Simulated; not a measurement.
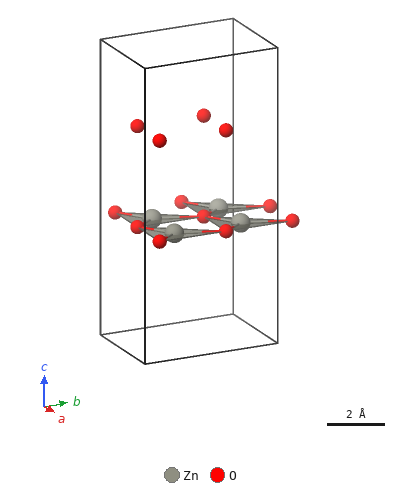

*The structure as given in the input (polyhedral view of the 2 × 2 repeat of the cell, with the vacuum cut short, seen slightly off an axis; polyhedra are completed across the faces of the cell). An atom can appear more than once, as a periodic image.*

**Run report: ZnO₂, single-point calculation (part 1 of 2)**

ZnO₂ (slab, 3 atoms in the cell), computed with DFT PBE+D3(BJ), scalar-relativistic, plane waves, PAW, PAW set soft_1, spin-polarised.

Figures and captions count atoms from 1; the log counts them from 0 in places.

Input:
```yaml
crystal:
  lattice:
    - [3.2718507662, 0.0, 0.0]
    - [-1.6359253831, 2.8335058809, 0.0]
    - [0.0, 0.0, 17.0]
  atoms:
    - { symbol: Zn, position: [0.3333333333, 0.6666666667, 0.2352941176] }
    - { symbol: O, position: [0.6666666667, 0.3333333333, 0.2352941176] }
    - { symbol: O, position: [0.6666666667, 0.3333333333, 0.4488235294], spin: 2.0 }
basis:
  ecutwfc: 420
kpoints:
  mp_grid: { grid: [9, 9, 1] }
hamiltonian:
  xc: pbe
  pseudopotentials: { kind: paw, paw: { folder: soft_1 } }
  dispersion: d3bj
scf:
  occupations: { method: gaussian, width: 0.05 }
output:
  forces: true
  eigenvalues: true
  populations: true
  write_density: true
  write_potential: true
  elf: true
  volumetric_format: npy
magnetization:
  spin_polarized: true
efield:
  axis: 3
  dipole_correction: true
  ramp_width: 0.04
```

Launched with:
```bash
dft run input.yaml --threads 1 --pin off --max-ram 3072MiB --backend cpu --events-out ev --progress --plain --runs-dir out
```

Output:
```
Engine: dft, aarch64-unknown-linux-gnu
Pseudopotentials: kind: paw
Pseudopotential: Zn, paw, valence charge 12, recommended cutoff 420 eV (normal), [file]
Pseudopotential: O, paw, valence charge 6, recommended cutoff 420 eV (normal), [file]
Functional definition: PBE
  parameter kappa = 0.804
  parameter beta = 0.06672455060314922
  exchange = pbe_x(kappa = kappa, mu = beta*pi^2/3)
  correlation = pbe_c(beta = beta)
Crystal: 3 atoms, lattice volume = 157.604 Å³
Basis set: ecut = 420 eV, 3153 PW (Γ), exchange–correlation on 48×48×240 points (8 copies of the dense FFT grid, shifted against one another)
Bands: 17, of which v1, the nominal top of the filled ones, is band 12 counted from 1 (11 counted from 0)
Symmetry: 6 space group operations
k-points: 12 of 81 (time reversal used)
Non-local potential: Zn, projectors of the file, l = 0: 2, l = 1: 2, l = 2: 3, l = 3: 1
Non-local potential: O, projectors of the file, l = 0: 2, l = 1: 2, l = 2: 1
PAW form: soft (Blöchl's): semilocal exchange-correlation on the pseudo side does not see the compensation charge
PAW one-centre angular grid: Zn, 590 points (default); XC on 64 Gauss nodes
PAW one-centre angular grid: O, 110 points (default); XC on 64 Gauss nodes
Starting moments: Σ|m| = 2 μB on 1 of 3 sites
Initial wavefunctions: pseudopotential atomic-orbital guess
Functional: x = pbe(κ = 0.804, μ = 0.2195149727645171), c = pbe(β = 0.06672455060314922)
SCF iter   1: F=—  HF=-4450.588184 eV  |F-HF|=—  |Δ(HF+E_count)|=         —  Δρ=3.34e-2 (↑3.28e-2 ↓3.34e-2)  dr2=7.63e0  dr2_m=4.63e-2  M=2.000 μB ∫|m|=2.007 μB  β_m=1.00  ethr=3.10e-3  p=-0.000 e·Å  D=-1.14e-6 V/Å  ΔV_dip=0.00 eV  dr2_dipole=6.35e-5  V_vac-E_F(+/−)=7.55/7.55 eV  ⟨swp⟩=6.0  Hψ=2423  notcnv=0
efield: sawtooth ramp at fractional position 0.8221 (placed from the atoms, in the widest stretch of the axis that holds none; the zero of the levels goes with the place), width 0.0400; the density the first Hamiltonian is built on has a dipole p = -0.000 e·Å; the dipole correction subtracts the counter field D = -1.14e-6 V/Å, which shifts the + side's vacuum level by +0.00 eV against the − side's; the planar-averaged density in the ramp window peaks in size at 5.3e-6 e/Å³
preconditioner: auto → none  [insulator: Δε(μ)=0.087 eV  Ē_g=11.935 eV  σ=0.050 eV  W_gap=0.67  n_scr=10 (ndim 8)  ℏωp=14.5 eV  f_vac=0.609  D(μ)=1.29/eV (n_scr^D=6)  ε∞_Penn≈2.5]
SCF iter   2: F=—  HF=-4449.748381 eV  |F-HF|=—  |Δ(HF+E_count)|=   8.40e-1  Δρ=9.44e-2 (↑4.13e-2 ↓9.44e-2)  dr2=8.04e1  dr2_m=2.57e0  M=0.265 μB ∫|m|=0.487 μB  β_m=0.30  ethr=3.10e-3  p=0.003 e·Å  D=3.62e-3 V/Å  ΔV_dip=-0.06 eV  dr2_dipole=2.24e1  V_vac-E_F(+/−)=6.97/7.03 eV  ⟨swp⟩=3.4  Hψ=1087  notcnv=0  defer=11  κ⁻¹=1.0e0(r=1)
preconditioner: auto → LDOS  [metal: Δε(μ)=0.027 eV  Ē_g=11.522 eV  σ=0.050 eV  W_gap=0.28  n_scr=10 (ndim 8)  ℏωp=14.5 eV  f_vac=0.619  D(μ)=3.22/eV (n_scr^D=10)]
spin=Collinear: LDOS preconditioning applied to the charge; magnetization (m = ρ↑ − ρ↓) channel mixes plain (no charge-response kernel on spin).
SCF iter   3: F=—  HF=-4449.354268 eV  |F-HF|=—  |Δ(HF+E_count)|=   3.94e-1  Δρ=2.58e-2 (↑2.58e-2 ↓2.49e-2)  dr2=3.31e0  dr2_m=2.71e-1  M=1.925 μB ∫|m|=1.929 μB  β_m=1.00  ethr=3.10e-3  p=-0.057 e·Å  D=-6.58e-2 V/Å  ΔV_dip=1.12 eV  dr2_dipole=1.71e-2  V_vac-E_F(+/−)=7.96/6.84 eV  ⟨swp⟩=3.0  Hψ=1052  notcnv=0  defer=20  κ⁻¹=1.5e-3(r=2)
SCF iter   4: F=—  HF=-4448.589258 eV  |F-HF|=—  |Δ(HF+E_count)|=   7.65e-1  Δρ=1.06e-2 (↑1.00e-2 ↓1.06e-2)  dr2=4.92e-1  dr2_m=6.50e-3  M=1.958 μB ∫|m|=1.969 μB  β_m=1.00  ethr=3.10e-3  p=-0.125 e·Å  D=-1.44e-1 V/Å  ΔV_dip=2.44 eV  dr2_dipole=1.99e-3  V_vac-E_F(+/−)=7.65/5.21 eV  ⟨swp⟩=2.7  Hψ=1034  notcnv=0  defer=9  κ⁻¹=2.8e-4(r=3)
SCF iter   5: F=—  HF=-4448.529177 eV  |F-HF|=—  |Δ(HF+E_count)|=   6.01e-2  Δρ=5.84e-3 (↑4.44e-3 ↓5.84e-3)  dr2=9.36e-2  dr2_m=4.17e-3  M=1.950 μB ∫|m|=1.962 μB  β_m=1.20  ethr=2.05e-3  p=-0.120 e·Å  D=-1.38e-1 V/Å  ΔV_dip=2.34 eV  dr2_dipole=2.85e-5  V_vac-E_F(+/−)=7.53/5.19 eV  ⟨swp⟩=2.7  Hψ=887  notcnv=0  defer=11
Mixer restart at iter 5: flushing history
spin-set hold released at iteration 5 (site moments contracting): the magnetisation degrees of freedom join the quasi-Newton model from the next iteration; the mixer history was flushed
SCF iter   6: F=—  HF=-4448.564136 eV  |F-HF|=—  |Δ(HF+E_count)|=   3.50e-2  Δρ=5.95e-3 (↑2.86e-3 ↓5.95e-3)  dr2=4.71e-2  dr2_m=5.31e-3  M=1.955 μB ∫|m|=1.969 μB  β_m=0.65  ethr=3.90e-4  p=-0.119 e·Å  D=-1.37e-1 V/Å  ΔV_dip=2.32 eV  dr2_dipole=2.00e-6  V_vac-E_F(+/−)=7.48/5.16 eV  ⟨swp⟩=3.0  Hψ=763  notcnv=0  defer=11
density mixer auto → msr1: a metal under ldos (density of states about μ 1.29 of a free-electron gas's, 10 screened modes)
SCF iter   7: F=—  HF=-4448.628818 eV  |F-HF|=—  |Δ(HF+E_count)|=   6.47e-2  Δρ=2.15e-3 (↑1.06e-3 ↓2.15e-3)  dr2=3.04e-2  dr2_m=1.10e-3  M=1.991 μB ∫|m|=2.004 μB  β_m=0.72  ethr=1.96e-4  p=-0.109 e·Å  D=-1.25e-1 V/Å  ΔV_dip=2.12 eV  dr2_dipole=7.30e-3  V_vac-E_F(+/−)=7.29/5.17 eV  ⟨swp⟩=2.4  Hψ=868  notcnv=0  defer=14
SCF iter   8: F=—  HF=-4448.634523 eV  |F-HF|=—  |Δ(HF+E_count)|=   5.71e-3  Δρ=1.02e-3 (↑4.63e-4 ↓1.02e-3)  dr2=3.99e-3  dr2_m=3.02e-4  M=1.976 μB ∫|m|=1.992 μB  β_m=0.71  ethr=1.27e-4  p=-0.099 e·Å  D=-1.14e-1 V/Å  ΔV_dip=1.94 eV  dr2_dipole=9.38e-4  V_vac-E_F(+/−)=7.14/5.21 eV  ⟨swp⟩=3.0  Hψ=587  notcnv=0  defer=14
SCF iter   9: F=—  HF=-4448.634900 eV  |F-HF|=—  |Δ(HF+E_count)|=   3.77e-4  Δρ=2.53e-4 (↑2.00e-4 ↓2.53e-4)  dr2=1.21e-4  dr2_m=5.12e-5  M=1.964 μB ∫|m|=1.980 μB  β_m=0.82  ethr=1.66e-5  p=-0.097 e·Å  D=-1.11e-1 V/Å  ΔV_dip=1.89 eV  dr2_dipole=1.00e-5  V_vac-E_F(+/−)=7.11/5.22 eV  ⟨swp⟩=2.0  Hψ=527  notcnv=0  defer=15
SCF iter  10: F=—  HF=-4448.634982 eV  |F-HF|=—  |Δ(HF+E_count)|=   8.17e-5  Δρ=1.63e-4 (↑6.40e-5 ↓1.63e-4)  dr2=4.73e-5  dr2_m=1.16e-5  M=1.965 μB ∫|m|=1.981 μB  β_m=0.82  ethr=5.04e-7  p=-0.096 e·Å  D=-1.11e-1 V/Å  ΔV_dip=1.88 eV  dr2_dipole=1.08e-5  V_vac-E_F(+/−)=7.10/5.23 eV  ⟨swp⟩=2.2  Hψ=768  notcnv=0  defer=15
SCF iter  11: F=—  HF=-4448.634966 eV  |F-HF|=—  |Δ(HF+E_count)|=   1.60e-5  Δρ=7.72e-5 (↑1.53e-5 ↓7.72e-5)  dr2=8.78e-6  dr2_m=2.31e-6  M=1.966 μB ∫|m|=1.982 μB  β_m=0.86  ethr=1.97e-7  p=-0.097 e·Å  D=-1.11e-1 V/Å  ΔV_dip=1.89 eV  dr2_dipole=1.96e-6  V_vac-E_F(+/−)=7.11/5.22 eV  ⟨swp⟩=2.1  Hψ=742  notcnv=0  defer=15
SCF iter  12: F=—  HF=-4448.634968 eV  |F-HF|=—  |Δ(HF+E_count)|=   2.70e-6  Δρ=3.29e-5 (↑1.92e-5 ↓3.29e-5)  dr2=3.73e-6  dr2_m=4.14e-7  M=1.966 μB ∫|m|=1.982 μB  β_m=0.77  ethr=3.66e-8  p=-0.096 e·Å  D=-1.11e-1 V/Å  ΔV_dip=1.88 eV  dr2_dipole=4.73e-8  V_vac-E_F(+/−)=7.11/5.22 eV  ⟨swp⟩=2.2  Hψ=642  notcnv=0  defer=15
SCF iter  13: F=—  HF=-4448.634968 eV  |F-HF|=—  |Δ(HF+E_count)|=   6.24e-8  Δρ=9.03e-6 (↑5.96e-6 ↓9.03e-6)  dr2=1.61e-7  dr2_m=1.72e-8  M=1.966 μB ∫|m|=1.982 μB  β_m=0.66  ethr=1.55e-8  p=-0.097 e·Å  D=-1.11e-1 V/Å  ΔV_dip=1.89 eV  dr2_dipole=1.41e-9  V_vac-E_F(+/−)=7.11/5.22 eV  ⟨swp⟩=2.1  Hψ=603  notcnv=0  defer=15
SCF iter  14: F=-4448.634968 eV  HF=-4448.634968 eV  |F-HF|=3.15e-8  |Δ(HF+E_count)|=   1.48e-9  Δρ=3.79e-6 (↑3.79e-6 ↓2.51e-6)  dr2=6.15e-8  dr2_m=4.55e-9  M=1.966 μB ∫|m|=1.982 μB  ethr=4.17e-10  p=-0.097 e·Å  D=-1.11e-1 V/Å  ΔV_dip=1.89 eV  dr2_dipole=1.02e-8  V_vac-E_F(+/−)=7.11/5.22 eV  ⟨swp⟩=12.5  Hψ=3287  notcnv=0
SCF 1 converged in 14 iterations: F = -4448.634968 eV  dr2 = 6.15e-8
  greatest PAW one-centre occupation: 0.989 electrons in one spin orbital (limit 2), on the Zn atom at site 0 (counted from 0), in its partial waves of l = 2
```

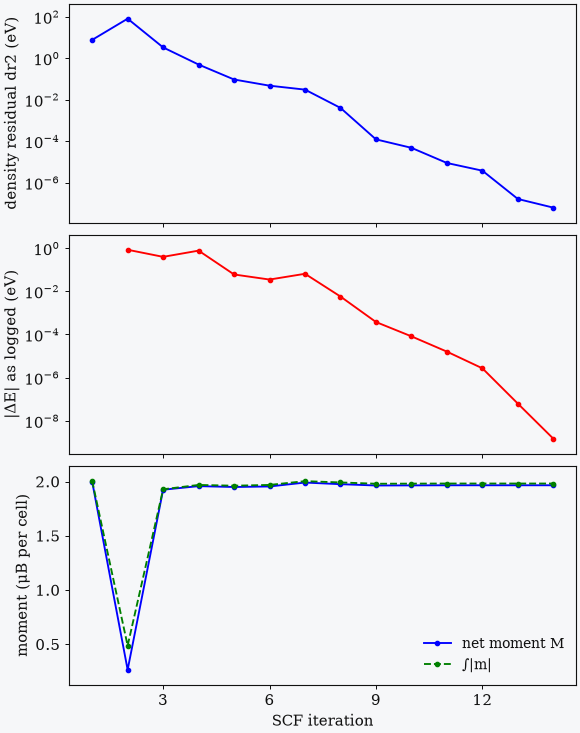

*Convergence of the self-consistent field: density residual dr2, size of the energy change and magnetic moment against the SCF iteration.*

The residual comes down, with one marked jump up, by a factor of about 10, at step 2. The net moment starts and ends at 2.0 μB per cell, with excursions between 0.3 and 2.0 on the way.

Cost: a run of the PBE+D3(BJ) single point behind this (3 atoms in its input) took 8.6 s on one thread of Arm Neoverse V2, with a peak memory of 0.37 GiB. The host was shared, and the program was a development build.
